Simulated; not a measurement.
**C$_{3}$H$_{6}$N$_{2}$Si$_{2}$: density, localisation and related maps**

Input file:

```
crystal:
  periodic: [false, false, false]
  atoms:
    - {symbol: C, position_ang: [-3.412883, 2.869107, 1.671201]}
    - {symbol: C, position_ang: [-3.162972, 1.732695, 1.312413]}
    - {symbol: C, position_ang: [0.337943, -2.497982, -0.606708]}
    - {symbol: N, position_ang: [-1.230337, -0.035769, -0.047518]}
    - {symbol: N, position_ang: [0.407222, -3.470212, -1.238156]}
    - {symbol: Si, position_ang: [-2.782712, 0.022985, 0.755420]}
    - {symbol: Si, position_ang: [0.190389, -0.917489, 0.389144]}
    - {symbol: H, position_ang: [-3.634215, 3.871459, 1.991238]}
    - {symbol: H, position_ang: [-3.877933, -0.408283, -0.154200]}
    - {symbol: H, position_ang: [-2.688736, -0.880606, 1.930466]}
    - {symbol: H, position_ang: [-1.168530, 0.493368, -0.916646]}
    - {symbol: H, position_ang: [1.424730, -0.148805, 0.090448]}
    - {symbol: H, position_ang: [0.105762, -1.323738, 1.811630]}
basis:
  gaussian:
    orbitals: def2-SVPD
hamiltonian:
  xc: {name: PBE0}
output: {forces: true, orbitals: {seedname: orbitals}}
```

Run with:

```sh
dft run input.yaml --threads 2 --pin off --max-ram 5220MiB --events-out events.jsonl --progress --plain --runs-dir runs
```

Geometry: B3LYP-D3(BJ)/def2-SVP.

All numbers below come from isolated molecule in a Gaussian basis; Kohn-Sham density functional theory, functional PBE0.

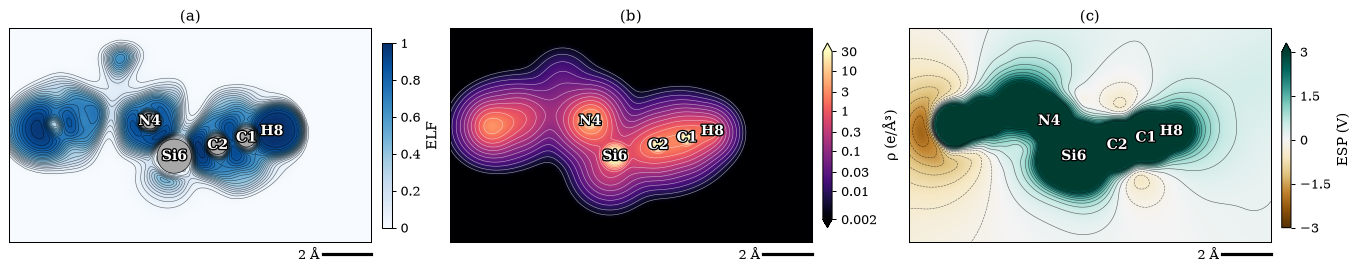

Figure 1. (a) electron localisation function; (b) total electron density; (c) electrostatic potential on the plane of atoms C2, Si6 and N4. Grey discs cover the atomic cores in the ELF map.

**What does the map show?**

- The plane passes through C, N, Si and H nuclei.
- C–C (1.22 Å): the density is about 2.7 e/Å³ at the midpoint; the ELF peaks at about 0.85 between the atoms (a multiple bond).
- Si–N (1.75 Å): ρ is about 1 e/Å³ halfway; the ELF peaks at about 0.90 between the atoms: a polar covalent bond.
- C–Si (1.84 Å): ρ is about 0.95 e/Å³ halfway; the ELF peaks at about 1 between the atoms; a covalent bond.
- C–H (1.08 Å): the density is about 2 e/Å³ at the midpoint; the ELF climbs to about 1 towards the hydrogen, as it does in any bond to H; an ordinary covalent bond to hydrogen.
- The ELF also peaks beside N5, away from the bonds: lone-pair regions.
- In this plane, outside the dense part of the molecule, the potential is most negative (−2.1 V) near N5, which lies off the plane.

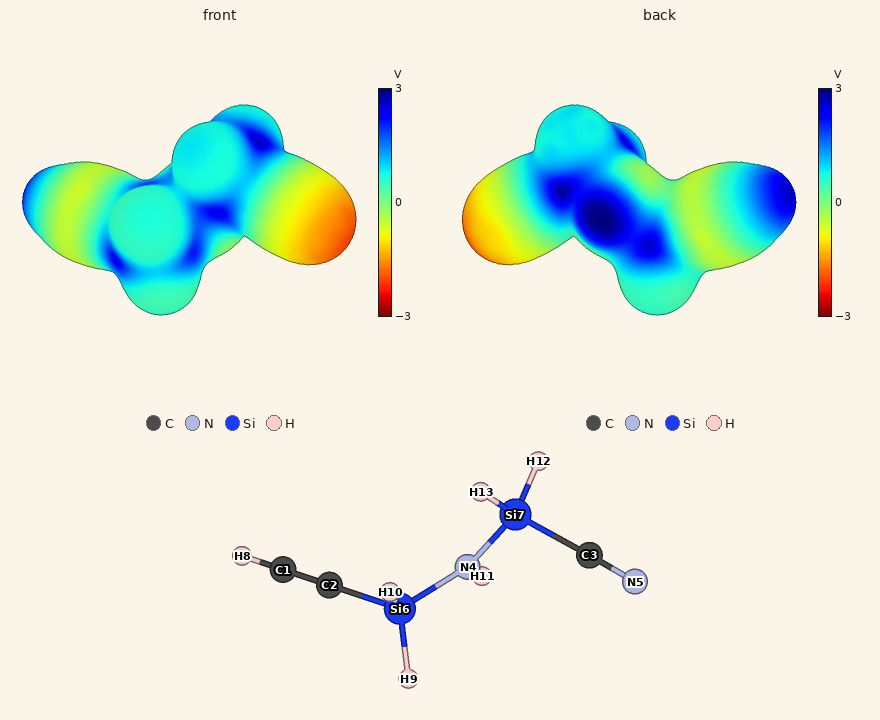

Figure 2. The molecular electrostatic potential painted on the density surface at 0.004 e/bohr³, seen from the front and from behind; red is negative and blue positive. The bare structure is drawn below in the same view.

**Where is the surface potential most negative and most positive?**

The most negative region (about −2.0 V) lies over N5, the most positive (about +2.9 V) over H11. N5 is a likely acceptor of a hydrogen bond.

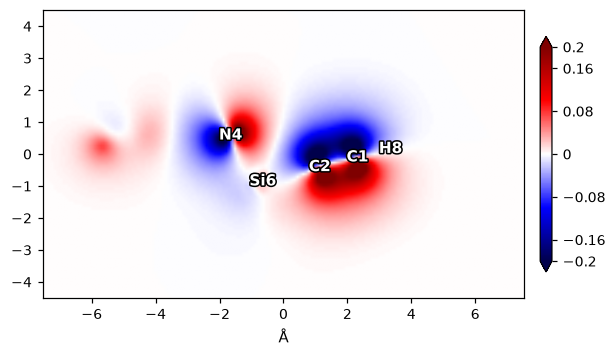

Figure 3. The HOMO−1 on the plane of atoms C2, Si6 and N4 (values in Å⁻³ᐟ²; the overall sign is arbitrary).

**Describe this orbital and give its energy.**

It lies mainly on C1 (about 40 %) and C2 (about 40 %); π-bonding across C1–C2. Its energy is −8.54 eV.

The run behind this (13 atoms in its input) took 19 s (wall time) on 2 threads of Intel Xeon at 2.5 GHz (Skylake/Cascade Lake). The host was shared with other jobs. The program was a development build.
